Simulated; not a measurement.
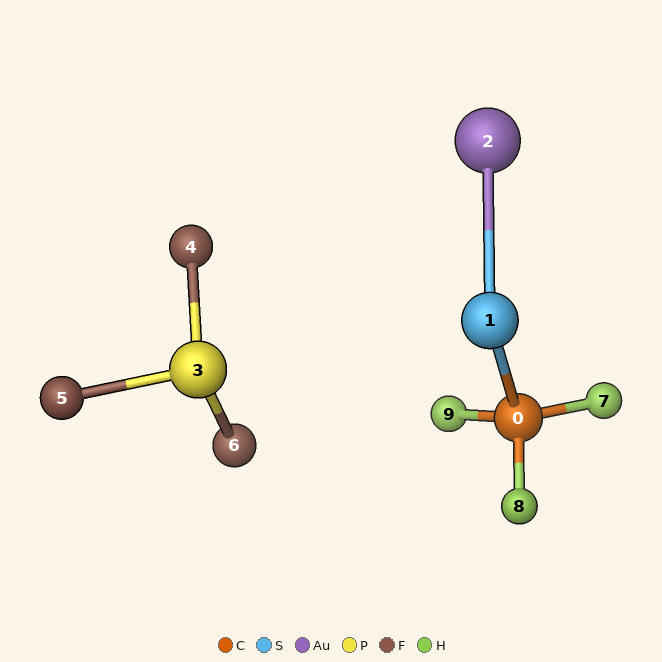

The structure as it stands in the input. Atoms are numbered from 0, in the order of the input.

Input file:

```yaml
crystal:
  periodic: [false, false, false]
  atoms:
    - {symbol: C, position_ang: [0.273159, -1.480200, 1.009695]}
    - {symbol: S, position_ang: [1.522610, -0.258767, 0.543758]}
    - {symbol: Au, position_ang: [2.270975, -0.971017, -1.443472]}
    - {symbol: P, position_ang: [-0.609454, 2.134598, -0.490966]}
    - {symbol: F, position_ang: [-0.186715, 1.616802, -1.917614]}
    - {symbol: F, position_ang: [-1.733280, 3.129031, -0.992764]}
    - {symbol: F, position_ang: [-1.582717, 0.948610, -0.120620]}
    - {symbol: H, position_ang: [0.705448, -2.471664, 1.129735]}
    - {symbol: H, position_ang: [-0.105116, -1.143000, 1.978077]}
    - {symbol: H, position_ang: [-0.554890, -1.504403, 0.304181]}
basis:
  gaussian: {orbitals: def2-SVP}
hamiltonian: {xc: {name: BLYP}, dispersion: d4}
md: {timestep: 0.5 fs, n_steps: 50, ensemble: nvt_nose_hoover, temperature: 1500, initial_velocities: maxwell_boltzmann, seed: 400}
```

It was started with:

```sh
dft run in.yaml --threads 2 --pin off --events-out ev --progress --plain --max-ram 32768MiB --backend cpu
```

Result (its end):

```
mean field -33040.54188871 eV, -1214.2175187263 hartree, gradient 2.1e-5 eV, S^2 0.000000; 2 other end points of the search recorded, 0 dependent functions left out
the calculation of the forces begins
reference -33040.54224580 eV, -1214.2175318491 hartree; 43, 43 occupied and 96, 96 virtual orbitals, 1508 factors
md step    50: t =    25.00 fs  T =   879.7 K  F+E_penalty+E_count = -33041.19795023 eV  E_kin = 0.909731 eV  conserved = -33040.30634951 eV  (45 SCF iters, 3 dispersion substeps)
Total energy: -33041.19830732 eV, -1214.2416416655 hartree
Atom 0 at     0.147445    -1.438519     1.026333 Å, force     0.849923    -0.175148    -5.379718 eV/Å
Atom 1 at     1.591839    -0.168894     0.698122 Å, force    -0.564211    -1.023194    -0.109252 eV/Å
Atom 2 at     2.252877    -0.972363    -1.471516 Å, force    -0.201929     0.388867     0.745785 eV/Å
Atom 3 at    -0.646771     2.169882    -0.368621 Å, force    -1.029516    -1.091527    -1.918471 eV/Å
Atom 4 at    -0.103354     1.582559    -1.800489 Å, force     0.868794     0.477239     0.124019 eV/Å
Atom 5 at    -1.715724     3.187979    -1.206749 Å, force     0.467453    -0.959007     1.263400 eV/Å
Atom 6 at    -1.448816     0.699058    -0.173547 Å, force    -0.346040     1.529748     0.467752 eV/Å
Atom 7 at     0.511740    -2.479911     1.014972 Å, force     0.342973     0.065866     0.464982 eV/Å
Atom 8 at    -0.456932    -1.220827     1.849019 Å, force    -1.119835     0.861143     1.857531 eV/Å
Atom 9 at    -0.455950    -1.356874    -0.016318 Å, force     0.732389    -0.073987     2.483972 eV/Å
Dipole moment:     0.122551    -0.223439     0.094670 e Å
```

Self-consistency was reached.

The run behind this (10 atoms in its input) needed 2.2 min (wall time) on 2 threads of AMD EPYC 7R13. The host was shared, and the program was a development build.
